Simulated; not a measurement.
# interstitial Li in Si: molecular dynamics

The plan is to see whether the interstitial stays in its void or moves on. The start is relaxed first. Runs: 210 steps of 1 fs under a Nosé-Hoover thermostat at 1500 K; 150 steps of 1 fs under a Langevin thermostat at 2100 K. The host cell (diamond) has 16 atoms; the extra atom is the last.

Program: an electronic-structure code. Level of theory: DFT PBE+D3(BJ), plane waves, PAW, scalar-relativistic, collinear spin. These are calculated values, not measurements.

### Step 1. The structure to begin with

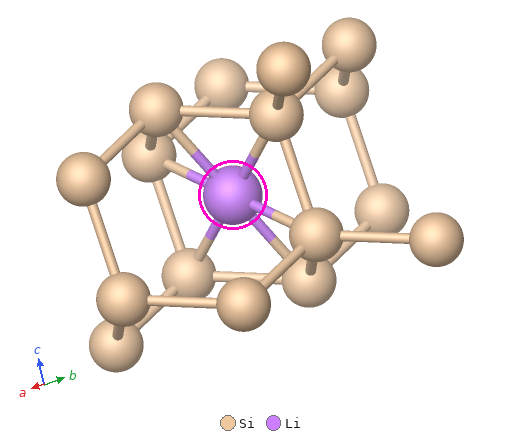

The starting structure, seen slightly off an axis (silicon light orange, lithium purple). Each atom of the cell is drawn once, at one copy chosen for all pictures, so bonds across the cell's faces may be missing. Ringed: Li17.

The coordinates stand in the first input below.

### Step 2. Preparing the start

input.yaml reads:

```yaml
accuracy: low
crystal:
  lattice:
    - [0.0, 5.43, 5.43]
    - [5.43, 0.0, 5.43]
    - [5.43, 5.43, 0.0]
  atoms:
    - { symbol: Si, position: [0.0, 0.0, 0.0] }
    - { symbol: Si, position: [0.125, 0.125, 0.125] }
    - { symbol: Si, position: [0.0, 0.0, 0.5] }
    - { symbol: Si, position: [0.125, 0.125, 0.625] }
    - { symbol: Si, position: [0.0, 0.5, 0.0] }
    - { symbol: Si, position: [0.125, 0.625, 0.125] }
    - { symbol: Si, position: [0.0, 0.5, 0.5] }
    - { symbol: Si, position: [0.125, 0.625, 0.625] }
    - { symbol: Si, position: [0.5, 0.0, 0.0] }
    - { symbol: Si, position: [0.625, 0.125, 0.125] }
    - { symbol: Si, position: [0.5, 0.0, 0.5] }
    - { symbol: Si, position: [0.625, 0.125, 0.625] }
    - { symbol: Si, position: [0.5, 0.5, 0.0] }
    - { symbol: Si, position: [0.625, 0.625, 0.125] }
    - { symbol: Si, position: [0.5, 0.5, 0.5] }
    - { symbol: Si, position: [0.625, 0.625, 0.625] }
    - { symbol: Li, position: [0.564774, 0.8141003, 0.8119249], spin: 1.0 }
magnetization:
  spin_polarized: true
basis:
  ecutwfc: 420.0
kpoints:
  mp_grid: { grid: [2, 2, 2] }
hamiltonian:
  xc: pbe
  dispersion: d3bj
  pseudopotentials: { kind: paw, paw: { folder: soft_1 } }
scf:
  occupations: { method: fermi_dirac, width: 0.02 }
  lower_state_search: "off"
relax:
  f_tol: 0.08
  max_steps: 25
  adjacent_minimum: "off"
```

Run with:

```console
$ dft run input.yaml --threads 1 --pin off --max-ram 3072MiB --backend cpu --events-out ev --progress --plain --runs-dir out
```

Log, cut to the lines that bear on the results:

```text
Warning: RAYON_NUM_THREADS=1 ignored (pool sized by the plan → 1); use --threads N
[...]
Pseudopotentials: kind: paw
Pseudopotential: Si, paw, valence charge 4, recommended cutoff 420 eV (normal), <dir>
Pseudopotential: Li, paw, valence charge 3, recommended cutoff 420 eV (normal), <dir>
Functional definition: PBE
[...]
Crystal: 17 atoms, lattice volume = 320.206 Å³
Basis set: ecut = 420 eV, 6231 PW (Γ), exchange–correlation on 108×108×108 points (8 copies of the dense FFT grid, shifted against one another)
Bands: 51, of which v1, the nominal top of the filled ones, is band 34 counted from 1 (33 counted from 0)
Symmetry: 1 space group operations
Space group: P1 (ITA 1), of the structure as read, at distance tolerance 6.8e-5 Å
Magnetic group: BNS 1.1 (UNI 1), of the structure as read, at distance tolerance 6.8e-5 Å
k-points: 8
[...]
WARN: the starting moments were not kept: the SCF closed with an absolute magnetisation of 1.5e-2 μB, where they sum to 1 μB in size (1 site). That is at most 0.1 of that sum. Measured as dr2_m measures the in/out step, that magnetisation stands 2.6e-6 eV from none, at or under the [...]
relax step   1: F+E_penalty+E_count = -10380.37861923 eV  Δ(F+E_penalty+E_count) = +0.000e0 eV  max|allowed force component| = 1.396e0 eV/Å  Δτ_max = 0.0000 Å  (13 SCF iters, dr2 threshold 1.00e-4 eV, accepted)
[...]
relax step   2: F+E_penalty+E_count = -10380.72615568 eV  Δ(F+E_penalty+E_count) = -3.475e-1 eV  max|allowed force component| = 4.472e-1 eV/Å  Δτ_max = 0.0983 Å  (5 SCF iters, dr2 threshold 1.00e-4 eV, accepted)
[...]
spin=Collinear: Kerker preconditioning applied to the charge; magnetization (m = ρ↑ − ρ↓) channel mixes plain (no charge-response kernel on spin).
[...]
spin=Collinear: Resta preconditioning applied to the charge; magnetization (m = ρ↑ − ρ↓) channel mixes plain (no charge-response kernel on spin).
[...]
```

### Step 3. The log goes on: start relaxed

Output, continued:

```text
relax step   3: F+E_penalty+E_count = -10380.78068495 eV  Δ(F+E_penalty+E_count) = -5.453e-2 eV  max|allowed force component| = 4.378e-2 eV/Å  Δτ_max = 0.0635 Å  (5 SCF iters, dr2 threshold 1.25e-5 eV, accepted)
preconditioner: auto → Resta (q_TF=auto, 2.102 Å⁻¹)  ε∞=5.4  [insulator: Δε(μ)=0.152 eV  Ē_g=8.013 eV  σ=0.020 eV  W_gap=0.51  n_scr=58 (ndim 8)  ℏωp=16.7 eV  f_vac=0.000  D(μ)=6.53/eV (n_scr^D=50)  ε∞_Penn≈5.4]
spin=Collinear: Resta preconditioning applied to the charge; magnetization (m = ρ↑ − ρ↓) channel mixes plain (no charge-response kernel on spin).
the starting moments were not kept: the SCF closed with an absolute magnetisation of 9.4e-5 μB, where they sum to 1 μB in size (1 site). That is at most 0.1 of that sum. Measured as dr2_m measures the in/out step, that magnetisation stands 1.1e-10 eV from none, at or under the dr2_threshold of 1.0e-7 eV: it is no larger than a step whose dr2_m would equal this threshold.
relax step   4: F+E_penalty+E_count = -10380.78068527 eV  Δ(F+E_penalty+E_count) = -3.280e-7 eV  max|allowed force component| = 4.375e-2 eV/Å  Δτ_max = 0.0000 Å  (7 SCF iters, accepted)
preconditioner: auto → Resta (q_TF=auto, 2.102 Å⁻¹)  ε∞=5.4  [insulator: Δε(μ)=0.124 eV  Ē_g=8.012 eV  σ=0.020 eV  W_gap=0.51  n_scr=58 (ndim 8)  ℏωp=16.7 eV  f_vac=0.000  D(μ)=6.50/eV (n_scr^D=26)  ε∞_Penn≈5.4]
spin=Collinear: Resta preconditioning applied to the charge; magnetization (m = ρ↑ − ρ↓) channel mixes plain (no charge-response kernel on spin).
the starting moments were not kept: the SCF closed with an absolute magnetisation of 2.7e-5 μB, where they sum to 1 μB in size (1 site). That is at most 0.1 of that sum. Measured as dr2_m measures the in/out step, that magnetisation stands 8.4e-12 eV from none, at or under the dr2_threshold of 1.0e-7 eV: it is no larger than a step whose dr2_m would equal this threshold.
relax step   5: F+E_penalty+E_count = -10380.78383973 eV  Δ(F+E_penalty+E_count) = -3.154e-3 eV  max|allowed force component| = 6.277e-2 eV/Å  Δτ_max = 0.0242 Å  (7 SCF iters, accepted)
preconditioner: auto → Resta (q_TF=auto, 2.102 Å⁻¹)  ε∞=5.4  [insulator: Δε(μ)=0.106 eV  Ē_g=8.014 eV  σ=0.020 eV  W_gap=0.60  n_scr=58 (ndim 8)  ℏωp=16.7 eV  f_vac=0.000  D(μ)=8.43/eV (n_scr^D=58)  ε∞_Penn≈5.4]
spin=Collinear: Resta preconditioning applied to the charge; magnetization (m = ρ↑ − ρ↓) channel mixes plain (no charge-response kernel on spin).
the starting moments were not kept: the SCF closed with an absolute magnetisation of 2.2e-4 μB, where they sum to 1 μB in size (1 site). That is at most 0.1 of that sum. Measured as dr2_m measures the in/out step, that magnetisation stands 6.0e-10 eV from none, at or under the dr2_threshold of 1.0e-7 eV: it is no larger than a step whose dr2_m would equal this threshold.
relax step   6: F+E_penalty+E_count = -10380.82417222 eV  Δ(F+E_penalty+E_count) = -4.033e-2 eV  max|allowed force component| = 2.448e-1 eV/Å  Δτ_max = 0.1976 Å  (11 SCF iters, accepted)
preconditioner: auto → Resta (q_TF=auto, 2.102 Å⁻¹)  ε∞=5.4  [insulator: Δε(μ)=0.092 eV  Ē_g=8.014 eV  σ=0.020 eV  W_gap=0.54  n_scr=58 (ndim 8)  ℏωp=16.7 eV  f_vac=0.000  D(μ)=8.55/eV (n_scr^D=58)  ε∞_Penn≈5.4]
spin=Collinear: Resta preconditioning applied to the charge; magnetization (m = ρ↑ − ρ↓) channel mixes plain (no charge-response kernel on spin).
the starting moments were not kept: the SCF closed with an absolute magnetisation of 1.4e-3 μB, where they sum to 1 μB in size (1 site). That is at most 0.1 of that sum. Measured as dr2_m measures the in/out step, that magnetisation stands 2.6e-8 eV from none, at or under the dr2_threshold of 6.0e-5 eV: it is no larger than a step whose dr2_m would equal this threshold.
relax step   7: F+E_penalty+E_count = -10380.92191042 eV  Δ(F+E_penalty+E_count) = -9.774e-2 eV  max|allowed force component| = 3.156e-1 eV/Å  Δτ_max = 0.1953 Å  (7 SCF iters, dr2 threshold 5.99e-5 eV, accepted)
preconditioner: auto → Kerker (q_TF=auto, 2.102 Å⁻¹)  [metal: Δε(μ)=0.075 eV  Ē_g=8.019 eV  σ=0.020 eV  W_gap=0.49  n_scr=58 (ndim 8)  ℏωp=16.7 eV  f_vac=0.000  D(μ)=8.71/eV (n_scr^D=58)]
spin=Collinear: Kerker preconditioning applied to the charge; magnetization (m = ρ↑ − ρ↓) channel mixes plain (no charge-response kernel on spin).
preconditioner: auto → Resta (q_TF=auto, 2.102 Å⁻¹)  ε∞=5.4  [insulator: Δε(μ)=0.077 eV  Ē_g=8.019 eV  σ=0.020 eV  W_gap=0.52  n_scr=58 (ndim 8)  ℏωp=16.7 eV  f_vac=0.000  D(μ)=8.83/eV (n_scr^D=58)  ε∞_Penn≈5.4]
spin=Collinear: Resta preconditioning applied to the charge; magnetization (m = ρ↑ − ρ↓) channel mixes plain (no charge-response kernel on spin).
the starting moments were not kept: the SCF closed with an absolute magnetisation of 2.1e-3 μB, where they sum to 1 μB in size (1 site). That is at most 0.1 of that sum. Measured as dr2_m measures the in/out step, that magnetisation stands 7.3e-8 eV from none, at or under the dr2_threshold of 1.0e-4 eV: it is no larger than a step whose dr2_m would equal this threshold.
relax step   8: F+E_penalty+E_count = -10381.04850244 eV  Δ(F+E_penalty+E_count) = -1.266e-1 eV  max|allowed force component| = 2.833e-1 eV/Å  Δτ_max = 0.2000 Å  (7 SCF iters, dr2 threshold 9.96e-5 eV, accepted)
preconditioner: auto → Kerker (q_TF=auto, 2.102 Å⁻¹)  [metal: Δε(μ)=0.005 eV  Ē_g=8.023 eV  σ=0.020 eV  W_gap=0.06  n_scr=58 (ndim 8)  ℏωp=16.7 eV  f_vac=0.000  D(μ)=7.03/eV (n_scr^D=50)]
spin=Collinear: Kerker preconditioning applied to the charge; magnetization (m = ρ↑ − ρ↓) channel mixes plain (no charge-response kernel on spin).
the starting moments were not kept: the SCF closed with an absolute magnetisation of 3.1e-4 μB, where they sum to 1 μB in size (1 site). That is at most 0.1 of that sum. Measured as dr2_m measures the in/out step, that magnetisation stands 1.2e-9 eV from none, at or under the dr2_threshold of 6.5e-5 eV: it is no larger than a step whose dr2_m would equal this threshold.
relax step   9: F+E_penalty+E_count = -10381.18587656 eV  Δ(F+E_penalty+E_count) = -1.374e-1 eV  max|allowed force component| = 1.735e-1 eV/Å  Δτ_max = 0.1987 Å  (7 SCF iters, dr2 threshold 6.47e-5 eV, accepted)
preconditioner: auto → Resta (q_TF=auto, 2.102 Å⁻¹)  ε∞=5.3  [insulator: Δε(μ)=0.176 eV  Ē_g=8.030 eV  σ=0.020 eV  W_gap=0.56  n_scr=58 (ndim 8)  ℏωp=16.7 eV  f_vac=0.000  D(μ)=7.57/eV (n_scr^D=58)  ε∞_Penn≈5.3]
spin=Collinear: Resta preconditioning applied to the charge; magnetization (m = ρ↑ − ρ↓) channel mixes plain (no charge-response kernel on spin).
the starting moments were not kept: the SCF closed with an absolute magnetisation of 3.4e-4 μB, where they sum to 1 μB in size (1 site). That is at most 0.1 of that sum. Measured as dr2_m measures the in/out step, that magnetisation stands 1.5e-9 eV from none, at or under the dr2_threshold of 1.1e-5 eV: it is no larger than a step whose dr2_m would equal this threshold.
relax step  10: F+E_penalty+E_count = -10381.27431749 eV  Δ(F+E_penalty+E_count) = -8.844e-2 eV  max|allowed force component| = 6.770e-2 eV/Å  Δτ_max = 0.2000 Å  (7 SCF iters, dr2 threshold 1.13e-5 eV, accepted)
preconditioner: auto → Resta (q_TF=auto, 2.102 Å⁻¹)  ε∞=5.3  [insulator: Δε(μ)=0.188 eV  Ē_g=8.030 eV  σ=0.020 eV  W_gap=0.55  n_scr=58 (ndim 8)  ℏωp=16.7 eV  f_vac=0.000  D(μ)=7.49/eV (n_scr^D=58)  ε∞_Penn≈5.3]
spin=Collinear: Resta preconditioning applied to the charge; magnetization (m = ρ↑ − ρ↓) channel mixes plain (no charge-response kernel on spin).
the starting moments were not kept: the SCF closed with an absolute magnetisation of 2.6e-4 μB, where they sum to 1 μB in size (1 site). That is at most 0.1 of that sum. Measured as dr2_m measures the in/out step, that magnetisation stands 1.0e-9 eV from none, at or under the dr2_threshold of 1.0e-7 eV: it is no larger than a step whose dr2_m would equal this threshold.
relax step  11: F+E_penalty+E_count = -10381.27431752 eV  Δ(F+E_penalty+E_count) = -3.213e-8 eV  max|allowed force component| = 6.769e-2 eV/Å  Δτ_max = 0.0000 Å  (4 SCF iters, accepted)
Magnetization: -0.0002 μB (33.4999 up, 33.5001 down)
Absolute magnetization: 0.0003 μB (∫|ρ↑−ρ↓|, with the PAW one-centre terms)
Spin contamination: 0.0000 ħ² per cell (⟨S²⟩ above its minimum at these occupations)
Per-site moments (μB) at R_I (Å): [(-6.712834774167897e-8, 0.9603334730926215), (-2.9337775544173012e-6, 0.9603334730926215), (-4.0087156700322115e-6, 0.9682776078404278), (-2.9359573942706094e-6, 0.9603445188187615), (-4.031201027269643e-6, 0.9682481982939941), (-2.935497823669881e-6, 0.9603526663672923), (-4.0935210643919035e-6, 0.9682125820797474), (-3.836836648137207e-6, 0.9478696146200835), (-4.34223390114625e-6, 0.9675286250342612), (-2.9819748043428066e-6, 0.9606115673271473), (-4.276898648013239e-6, 0.9675678309188609), (-3.916352129865274e-6, 0.9475878406435403), (-4.252521005812136e-6, 0.9676308811921919), (-3.915767889895422e-6, 0.9475528560244634), (-4.0429391665942896e-7, 0.9475091861596859), (-3.9126132799159035e-6, 0.9475091861596859), (3.2417655969214127e-7, 0.989694053151734)]
Free energy (F): -10381.274318 eV
Harris-Foulkes:  -10381.274318 eV  (|F-HF|=4.00e-11)
[...]
Internal energy: -10381.265126 eV  (E = F + TS)
E sigma→0 (E₀):  -10381.269722 eV
Entropy (-TS):   -0.009192 eV (-0.541 meV/atom)
Fermi energy:    7.075000 eV
--- Per-component energies (eV) ---
  E_band       = 12.237469
  E_kinetic    = 676.571022
  E_local      = -513.002014  (includes V_loc(G=0)·N_el)
  E_nonlocal   = 345.196582
  E_hartree    = 163.268235
  E_xc         = -914.297410
  E_vxc        = -778.529652  (∫ρ·V_xc dr)
  E_paw        = -8210.696605  (= ΣΔE_a)
  E_vpaw       = -44.535780  (= ΣTr[D̂ρ^β])
  E_aug_tail   = 0.000862  (compensation charges beyond the density's cutoff)
  E_ewald      = -1922.848698
  E_disp       = -5.457100  (pairwise vdW)
  E_smearing   = -0.009192  (= −TS)
  E_closure    = 0.000000  (closes the sum)
  Σ components = -10381.274318   (vs F -10381.274318, Δ=0.00e0)
--- Forces (eV/Å), atoms counted from 1 ---
  atom   1  Si     0.01685363    -0.01739622    -0.01776172
  atom   2  Si     0.04375732     0.02010360     0.02056617
  atom   3  Si    -0.02217104     0.02333641    -0.05967664
  atom   4  Si    -0.02048313    -0.04403579     0.02098920
  atom   5  Si    -0.02128275    -0.05929585     0.02331935
  atom   6  Si    -0.02127435     0.02130504    -0.04389584
  atom   7  Si     0.05956915     0.02159852     0.02243910
  atom   8  Si     0.02225303    -0.02234319    -0.02251950
  atom   9  Si    -0.06222283     0.00164498     0.00007819
  atom  10  Si     0.05883552    -0.05912893    -0.05925252
  atom  11  Si    -0.00227355     0.06446749    -0.00114285
  atom  12  Si    -0.03005192     0.02663721    -0.06320541
  atom  13  Si    -0.00053469    -0.00129578     0.06541346
  atom  14  Si    -0.03233375    -0.06521971     0.02672873
  atom  15  Si    -0.01627932     0.01628492     0.01616115
  atom  16  Si     0.06769328     0.03252598     0.03032170
  atom  17  Li    -0.04005485     0.04081172     0.04143792
  max |Σ_I F_I| component: 4.72e-7 eV/Å
--- Relaxed structure (11 steps of the walk, 11 accepted, 0 SCFs on fresh bases) ---
  F+E_penalty+E_count = -10381.27431752 eV   max|allowed force component| = 6.769e-2 eV/Å
  atoms:
    - { symbol: Si, position: [-0.004937613610117525, 0.0018118914848048381, 0.0016712117647322508] }
    - { symbol: Si, position: [0.11541911078390356, 0.12727309313274698, 0.12713911026183092] }
    - { symbol: Si, position: [-0.010282891191774482, 0.007498425471799261, 0.5014714346020386] }
    - { symbol: Si, position: [0.11536812732150915, 0.1272790877632607, 0.6303816604970586] }
    - { symbol: Si, position: [-0.010293778475415821, 0.5015937325589822, 0.007390615452386201] }
    - { symbol: Si, position: [0.11536138094204113, 0.630519271142387, 0.12714579820211536] }
    - { symbol: Si, position: [-0.010358683135179458, 0.5015844178181332, 0.5014565017341337] }
    - { symbol: Si, position: [0.11680553085244916, 0.6278199487205931, 0.6277208619421517] }
    - { symbol: Si, position: [0.4894488326160768, 0.005649003202439051, 0.0054908143417244926] }
    - { symbol: Si, position: [0.6236514735597115, 0.12563505310089843, 0.12547843585210028] }
    - { symbol: Si, position: [0.4894137394931288, 0.005649742322999474, 0.49965914653341] }
    - { symbol: Si, position: [0.6108311225730017, 0.13931062219007595, 0.6250783115688645] }
    - { symbol: Si, position: [0.4894319115659609, 0.4998180164959849, 0.0054806930490763905] }
    - { symbol: Si, position: [0.6108232462204637, 0.6252232694452762, 0.13924712467649314] }
    - { symbol: Si, position: [0.4832898947360935, 0.5056407207287578, 0.5055637062180722] }
    - { symbol: Si, position: [0.6107554991660563, 0.6251305211564236, 0.6249090959002792] }
    - { symbol: Li, position: [0.7300470965820919, 0.7566634832644376, 0.7566403774035333] }
```

It took 1.8 min on 1 thread of Intel Xeon Platinum 8488C (Sapphire Rapids), shared host; peak memory 0.73 GiB.

Step by step:

```tsv
step	energy from step 1 (eV/cell)	largest force component (eV/Å)
1	0.0000	1.3961
2	-0.3475	0.4472
3	-0.4021	0.0438
4	-0.4021	0.0438
5	-0.4052	0.0628
6	-0.4456	0.2448
7	-0.5433	0.3156
8	-0.6699	0.2833
9	-0.8073	0.1735
10	-0.8957	0.0677
11	-0.8957	0.0677
```

Step 1 is the start. Steps 4, 11 solve the same geometry again.

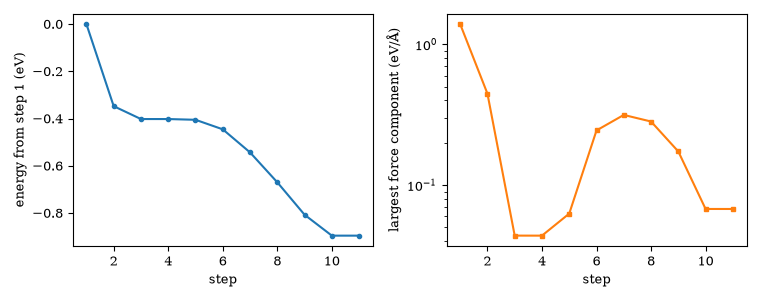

How energy and force went from step to step.

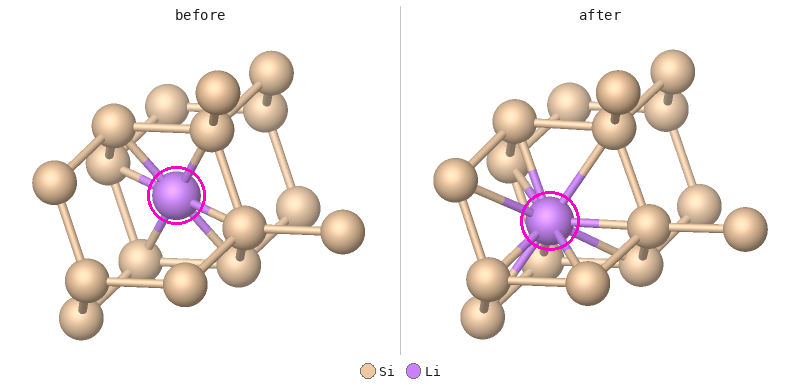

The structure before (left) and after (right), drawn at the same scale. Each atom of the cell is drawn once, at one copy chosen for all pictures, so bonds across the cell's faces may be missing.

The atom that moved most is Li17, by 1.04 Å.

### Step 4. Run 1

210 steps of 1 fs under a Nosé-Hoover thermostat at 1500 K, from the relaxed start.

input.yaml reads:

```yaml
accuracy: low
crystal:
  lattice:
    - [0.0, 5.43, 5.43]
    - [5.43, 0.0, 5.43]
    - [5.43, 5.43, 0.0]
  atoms:
    - { symbol: Si, position: [-0.00493761, 0.00181189, 0.00167121] }
    - { symbol: Si, position: [0.11541911, 0.12727309, 0.12713911] }
    - { symbol: Si, position: [-0.01028289, 0.00749843, 0.50147143] }
    - { symbol: Si, position: [0.11536813, 0.12727909, 0.63038166] }
    - { symbol: Si, position: [-0.01029378, 0.50159373, 0.00739062] }
    - { symbol: Si, position: [0.11536138, 0.63051927, 0.1271458] }
    - { symbol: Si, position: [-0.01035868, 0.50158442, 0.5014565] }
    - { symbol: Si, position: [0.11680553, 0.62781995, 0.62772086] }
    - { symbol: Si, position: [0.48944883, 0.005649, 0.00549081] }
    - { symbol: Si, position: [0.62365147, 0.12563505, 0.12547844] }
    - { symbol: Si, position: [0.48941374, 0.00564974, 0.49965915] }
    - { symbol: Si, position: [0.61083112, 0.13931062, 0.62507831] }
    - { symbol: Si, position: [0.48943191, 0.49981802, 0.00548069] }
    - { symbol: Si, position: [0.61082325, 0.62522327, 0.13924712] }
    - { symbol: Si, position: [0.48328989, 0.50564072, 0.50556371] }
    - { symbol: Si, position: [0.6107555, 0.62513052, 0.6249091] }
    - { symbol: Li, position: [0.7300471, 0.75666348, 0.75664038] }
magnetization:
  spin_polarized: true
basis:
  ecutwfc: 420.0
kpoints:
  mp_grid: { grid: [2, 2, 2] }
hamiltonian:
  xc: pbe
  dispersion: d3bj
  pseudopotentials: { kind: paw, paw: { folder: soft_1 } }
scf:
  occupations: { method: fermi_dirac, width: 0.02 }
  lower_state_search: "off"
md:
  timestep: 1
  n_steps: 210
  ensemble: nvt_nose_hoover
  temperature: 1500.0
  initial_velocities: maxwell_boltzmann
  seed: 490129
  nose_hoover: { tau: 200.0, chain_length: 3 }
```

Run with:

```console
$ dft run input.yaml --threads 1 --pin off --max-ram 3072MiB --backend cpu --events-out ev --progress --plain --runs-dir out
```

Log, cut to the lines that bear on the results:

```text
Warning: md: disabling space-group detection — thermal motion breaks the input geometry's symmetry, so no spatial operation reduces the k-mesh or symmetrises the density; time reversal is kept, so that k and −k are solved as one point where they differ and the mesh holds both, and exact [...]
Warning: RAYON_NUM_THREADS=1 ignored (pool sized by the plan → 1); use --threads N
[...]
[... 4 set-up lines as earlier in the session ...]
[...]
md step     9: t =     9.00 fs  T =  1143.9 K  F+E_penalty+E_count = -10380.53660284 eV  E_kin = 2.365786 eV  conserved = -10378.17105090 eV  (6 SCF iters)
[...]
md step    12: t =    12.00 fs  T =   949.4 K  F+E_penalty+E_count = -10380.13323279 eV  E_kin = 1.963448 eV  conserved = -10378.17040048 eV  (5 SCF iters)
md step    13: t =    13.00 fs  T =   889.5 K  F+E_penalty+E_count = -10380.00900130 eV  E_kin = 1.839580 eV  conserved = -10378.17021404 eV  (5 SCF iters)
md step    14: t =    14.00 fs  T =   834.6 K  F+E_penalty+E_count = -10379.89505896 eV  E_kin = 1.726000 eV  conserved = -10378.17005414 eV  (5 SCF iters)
```

### Step 5. More of the same log: dynamics from the start

The log, continued, cut to the lines that bear on the results:

```text
md step    15: t =    15.00 fs  T =   785.8 K  F+E_penalty+E_count = -10379.79392097 eV  E_kin = 1.625219 eV  conserved = -10378.16992532 eV  (5 SCF iters)
[...]
md step    31: t =    31.00 fs  T =   781.6 K  F+E_penalty+E_count = -10379.77785422 eV  E_kin = 1.616406 eV  conserved = -10378.17123271 eV  (5 SCF iters)
[...]
  atom   4  Si    -0.50895135    -0.55819846    -1.15200863
  atom   5  Si     0.62154168     0.31443353     0.84419567
  atom   6  Si     0.95098622    -0.28140541    -0.76357332
  atom   7  Si    -1.36948346    -0.04717293     1.13882354
  atom   8  Si    -0.16750324     0.50134792    -0.36260877
[...]
--- MD trajectory: 210 steps, t = 0.0 → 210.0 fs ---
  final state: T = 1003.1 K   F+E_penalty+E_count = -10379.45733640 eV   E_kin = 2.074527 eV
  conserved energy: peak-to-peak 2.284e-3 eV (1.344e-4 eV/atom) over 210.0 fs
```

It took 14 min on 1 thread of Intel Xeon Platinum 8488C (Sapphire Rapids), shared host; peak memory 0.67 GiB.

(Part 1 of 3 ends here.)
